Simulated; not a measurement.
# The potential across H/Ta(110)

A slab of H/Ta(110) between vacuum on both sides (PBE, 12 × 12 k-points in the plane). The curve is the electrostatic potential energy of an electron, averaged over planes parallel to the surface; zero is the Fermi level.

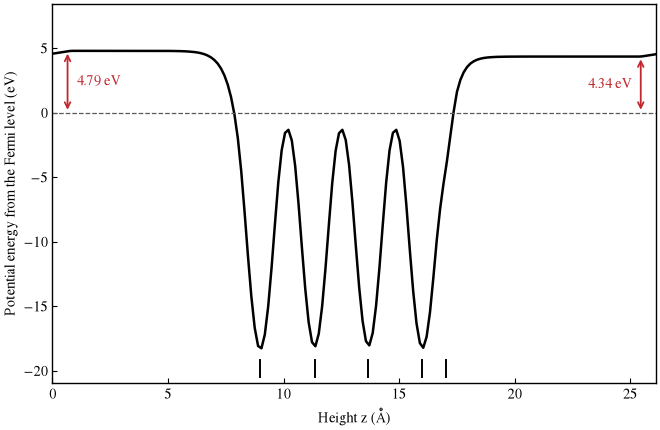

Away from the slab the potential is flat, and its height above the Fermi level is the work function: 4.34 eV on the upper face and 4.79 eV on the lower one. The difference of 0.45 eV is the step that the slab's dipole makes between its two sides. The kink at the cell's edge is the counter-step of the dipole correction. The ticks at the foot mark the five atomic layers, the adsorbate among them, 8.0 Å from the first to the last. There is one H atom to 7.7 Å² of surface. H sits on the upper face alone, in hollows; whether it would rather sit elsewhere isn't told here. The lower face is bare. Near the atoms the curve depends on how their cores are smoothed; only its flat parts count here. With so few layers the work function can still change by about a tenth of an eV as the slab grows.

Unless a measurement is named, the values are calculated.

Run time: 32 s on 4 threads of Arm Neoverse V1, shared host (relaxation of atoms, PBE, Ta4H, 5 atoms, k-mesh 12×12×1, cutoff 420 eV).
